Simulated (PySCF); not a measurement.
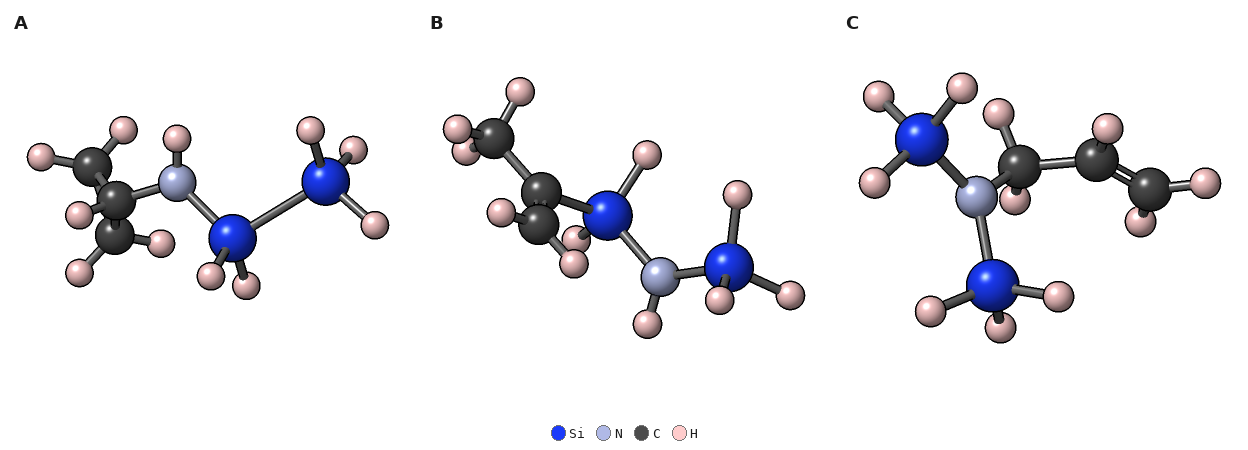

Source: calculation with PySCF.

**Which panel belongs to which SMILES?**
(1) C=C(C)[SiH2]N[SiH3]
(2) C=CCN([SiH3])[SiH3]
(3) [SiH3][SiH2]NC1CC1

A is (3), B is (1), C is (2).

Time and hardware: 3 timed runs behind this (inputs of 17 atoms) needed 95 s to 4 min of wall time each, on one thread (processor not recorded).
